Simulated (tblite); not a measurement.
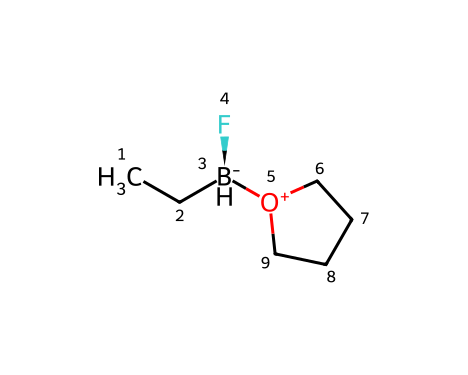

Skeletal drawing with numbered atoms; wedges and dashes mark any stereocentres. The configuration is that of a computed structure (GFN2-xTB).

> Give the R/S and E/Z labels.

B3: R.

> Write the isomeric SMILES.

CC[B@@H-](F)[O+]1CCCC1

Cost: the GFN2-xTB harmonic vibrations run behind this (23 atoms in its input) needed 1.5 s (wall time) on one thread of Arm Neoverse N1, with a peak memory of 0.18 GiB. The host was shared with other jobs.
